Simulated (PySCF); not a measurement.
**Geometry relaxation, with input and output: GeBPH$_{6}$O**

GeBPH$_{6}$O, SMILES PB[O][GeH3], computed with PBE0-D3(BJ)/def2-SVP geometry optimisation, gas phase (PySCF 2.14.0).

It belongs to a series of runs on one base structure; here: H on B replaced by OGeH3.

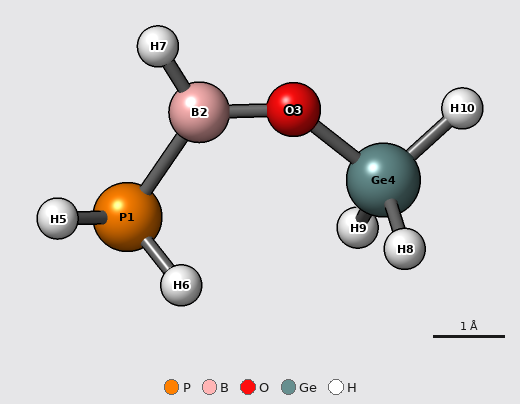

The input geometry (ball-and-stick view, seen at a tilt; atoms are numbered from 1 in the order of the input). Sticks mark near contacts. Bond lengths as drawn: B–H 1.18 Å, B–O 1.34 Å, B–P 1.95 Å, Ge–H 1.50 to 1.52 Å, Ge–O 1.72 Å and H–P 1.37 Å.

**Input**
```
{"job": {"xc": "PBE0", "basis": "def2-SVP", "d3": "d3bj", "grid": 1, "shake": 0.01, "kind": "geom"}, "charge": 0, "multiplicity": 1}
P      1.939280    -0.269610     0.616210
B      0.817290     0.911010    -0.450880
O     -0.512990     0.800210    -0.480490
Ge    -1.702970    -0.204930     0.240970
H      2.976130    -0.361910    -0.274900
H      1.320640    -1.417610     0.184460
H      1.324000     1.800060    -1.047930
H     -1.836530    -1.402660    -0.652070
H     -1.344700    -0.564990     1.664070
H     -2.929730     0.689490     0.179510
```

The first line tells a small driver script what to run in PySCF; the rest is the geometry in Å.

Run as:
```bash
OMP_NUM_THREADS=1 python <driver script> task.json out
```

**The program's output**
```
step   0  E = -2521.12036328  max force = 0.032247
step   1  E = -2521.12708898  max force = 0.018935
step   2  E = -2521.12868542  max force = 0.008373
step   3  E = -2521.12897525  max force = 0.001662
step   4  E = -2521.12897052  max force = 0.002527
step   5  E = -2521.12903109  max force = 0.001122
step   6  E = -2521.12904534  max force = 0.000176
optimisation converged
```

**Trajectory as extended XYZ (Å, eV, eV/Å), 7 frames, from step=0 to step=6**
```
10
Properties=species:S:1:pos:R:3:forces:R:3 step=0 energy=-68603.17941
P     1.9393   -0.2696    0.6162   -0.5717   1.1498   1.0388
B     0.8173    0.9110   -0.4509    0.2757  -0.5283   0.4442
O    -0.5130    0.8002   -0.4805    1.4493   1.4098  -0.9271
Ge   -1.7030   -0.2049    0.2410   -1.6582  -0.6717   0.6945
H     2.9761   -0.3619   -0.2749    1.0183  -0.0037  -0.8322
H     1.3206   -1.4176    0.1845   -0.5768  -1.1854  -0.2559
H     1.3240    1.8001   -1.0479    0.2823   0.5597  -0.3693
H    -1.8365   -1.4027   -0.6521   -0.0940  -0.6288  -0.3201
H    -1.3447   -0.5650    1.6641    0.2161  -0.1240   0.4422
H    -2.9297    0.6895    0.1795   -0.3410   0.0225   0.0848
10
Properties=species:S:1:pos:R:3:forces:R:3 step=1 energy=-68603.36242
P     1.8948   -0.2908    0.6315    0.0220  -0.1714  -0.2400
B     0.8636    0.9460   -0.4514   -0.0334  -0.0241  -0.0134
O    -0.4721    0.9236   -0.5521   -0.9737  -0.6697   0.4899
Ge   -1.7396   -0.2021    0.2382    0.7443   0.6141  -0.5240
H     2.9863   -0.3960   -0.2903   -0.1149  -0.0217   0.1286
H     1.2288   -1.4914    0.1935    0.1299   0.1759   0.1044
H     1.4382    1.8487   -1.0307    0.0521  -0.0221   0.0498
H    -1.8527   -1.4602   -0.6479    0.0501   0.1334   0.0768
H    -1.2639   -0.5300    1.6646    0.0153   0.0251  -0.0646
H    -3.0291    0.6334    0.2229    0.1081  -0.0395  -0.0075
10
Properties=species:S:1:pos:R:3:forces:R:3 step=2 energy=-68603.40586
P     1.8646   -0.2857    0.6327   -0.0072  -0.0148  -0.1022
B     0.8366    0.9473   -0.4605    0.0544  -0.0110   0.0134
O    -0.5007    0.9298   -0.5540   -0.4306  -0.2871   0.2105
Ge   -1.7125   -0.1983    0.2290    0.3873   0.3563  -0.2624
H     2.9536   -0.4216   -0.2766   -0.0115   0.0042   0.0255
H     1.2015   -1.4880    0.2297    0.0287   0.0177   0.0484
H     1.4224    1.8460   -1.0335    0.0247  -0.0188   0.0271
H    -1.8096   -1.4376   -0.6688   -0.0058  -0.0264   0.0064
H    -1.1964   -0.5296    1.6364   -0.0076  -0.0101   0.0176
H    -3.0052    0.6190    0.2438   -0.0324  -0.0100   0.0155
10
Properties=species:S:1:pos:R:3:forces:R:3 step=3 energy=-68603.41375
P     1.8786   -0.2822    0.6230   -0.0814   0.0304  -0.0171
B     0.8208    0.9376   -0.4544    0.0855   0.0453  -0.0606
O    -0.5192    0.9308   -0.5471    0.0470  -0.0043   0.0325
Ge   -1.7096   -0.1859    0.2194   -0.0242  -0.0052  -0.0035
H     2.9543   -0.4177   -0.2982    0.0034   0.0173  -0.0213
H     1.2302   -1.5019    0.2645   -0.0102  -0.0329   0.0256
H     1.4096    1.8354   -1.0236    0.0223   0.0062   0.0131
H    -1.8037   -1.4269   -0.6772   -0.0141  -0.0295   0.0032
H    -1.1937   -0.5242    1.6263   -0.0107  -0.0115   0.0180
H    -3.0131    0.6164    0.2456   -0.0178  -0.0159   0.0103
10
Properties=species:S:1:pos:R:3:forces:R:3 step=4 energy=-68603.41362
P     1.8458   -0.2763    0.6228    0.0778   0.0382  -0.0179
B     0.8260    0.9565   -0.4702   -0.0245  -0.0771   0.0672
O    -0.5154    0.9395   -0.5507    0.0548   0.1300  -0.0865
Ge   -1.6880   -0.1905    0.2177   -0.0866  -0.0618   0.0331
H     2.9256   -0.4339   -0.2905    0.0225  -0.0140   0.0021
H     1.1819   -1.4921    0.2786   -0.0089  -0.0038  -0.0058
H     1.4248    1.8522   -1.0325   -0.0260  -0.0067   0.0019
H    -1.7792   -1.4335   -0.6788   -0.0008  -0.0046   0.0042
H    -1.1632   -0.5321    1.6216   -0.0087   0.0042   0.0034
H    -3.0041    0.5914    0.2602    0.0005  -0.0044  -0.0017
10
Properties=species:S:1:pos:R:3:forces:R:3 step=5 energy=-68603.41527
P     1.8631   -0.2753    0.6208    0.0252   0.0240  -0.0174
B     0.8258    0.9495   -0.4651   -0.0138  -0.0313   0.0266
O    -0.5158    0.9366   -0.5479    0.0421   0.0577  -0.0324
Ge   -1.6981   -0.1889    0.2177   -0.0445  -0.0365   0.0156
H     2.9381   -0.4263   -0.2996    0.0091  -0.0061  -0.0007
H     1.2049   -1.4960    0.2815   -0.0058  -0.0045   0.0035
H     1.4201    1.8467   -1.0295   -0.0095  -0.0003   0.0010
H    -1.7928   -1.4318   -0.6786    0.0008  -0.0035   0.0030
H    -1.1806   -0.5328    1.6237   -0.0043   0.0031   0.0028
H    -3.0103    0.5996    0.2553    0.0007  -0.0026  -0.0020
10
Properties=species:S:1:pos:R:3:forces:R:3 step=6 energy=-68603.41566
P     1.8765   -0.2717    0.6164    0.0038   0.0054  -0.0073
B     0.8259    0.9479   -0.4609   -0.0081  -0.0070  -0.0082
O    -0.5157    0.9358   -0.5433    0.0073   0.0048   0.0081
Ge   -1.7037   -0.1902    0.2183   -0.0035  -0.0091  -0.0017
H     2.9432   -0.4234   -0.3139   -0.0020  -0.0017  -0.0001
H     1.2176   -1.4958    0.2894   -0.0007   0.0017   0.0064
H     1.4160    1.8467   -1.0271    0.0002   0.0040   0.0030
H    -1.7952   -1.4341   -0.6769    0.0034  -0.0013   0.0021
H    -1.1947   -0.5330    1.6277   -0.0004   0.0032   0.0006
H    -3.0155    0.5992    0.2484    0.0001  -0.0001  -0.0030
```

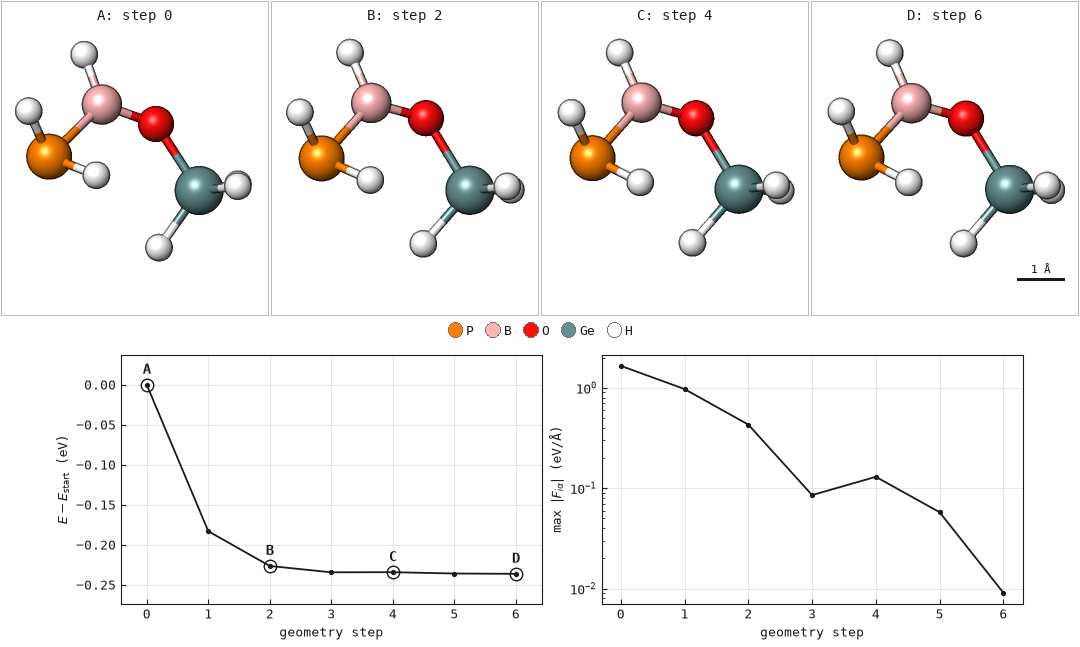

Frames of the relaxation (ball-and-stick view, seen at a tilt) above the curves, on which the letters mark them (steps are counted from 0).

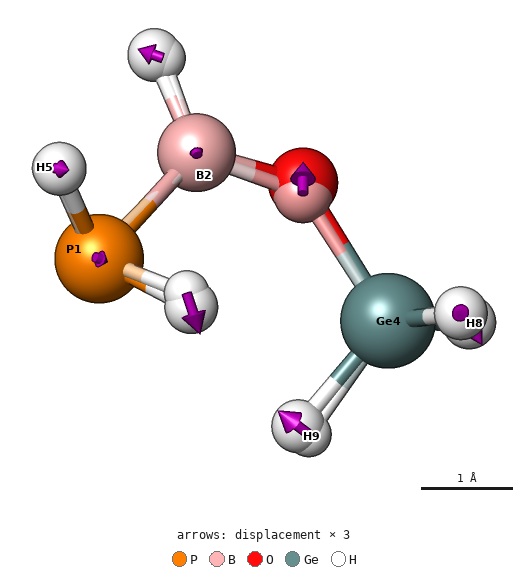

Start (faint) and end (solid) with the displacements as pink arrows, magnified 3 times (ball-and-stick view, seen at a tilt). The two geometries are laid on each other by the best rigid fit. H6 moves most after the best rigid fit: 0.16 Å. Largest moves by element: H 0.16 Å, O 0.15 Å, P 0.06 Å, B 0.04 Å, Ge 0.03 Å. Among the contacts that change: O3–Ge4 1.717 → 1.805 Å, P1–H6 1.374 → 1.428 Å, P1–H5 1.370 → 1.423 Å, Ge4–H8 1.500 → 1.535 Å. Among the angles that change: B2–O3–Ge4 136.9° → 129.5°, B2–P1–H6 94.3° → 99.3°, O3–Ge4–H9 111.8° → 107.9°. Over 6 geometry steps the energy falls by 0.236 eV. Largest force component: 1.7 eV/Å at the start, 0.0091 eV/Å at the end. (Atoms are counted from 1 in the order of the input.)

**Key numbers**

```json
{"quantity": "outcome", "value": "converged"}
{"quantity": "total energy", "value": "−2521.129045 hartree"}
{"quantity": "dipole moment", "value": "2.22 D"}
{"quantity": "point group", "value": "C1"}
{"quantity": "hardware", "value": "1 CPU thread, shared host"}
{"quantity": "wall time", "value": "28 s"}
{"quantity": "peak memory", "value": "0.45 GiB"}
```

Hardware used: one thread of Arm Neoverse V2. The machine was shared with other jobs.
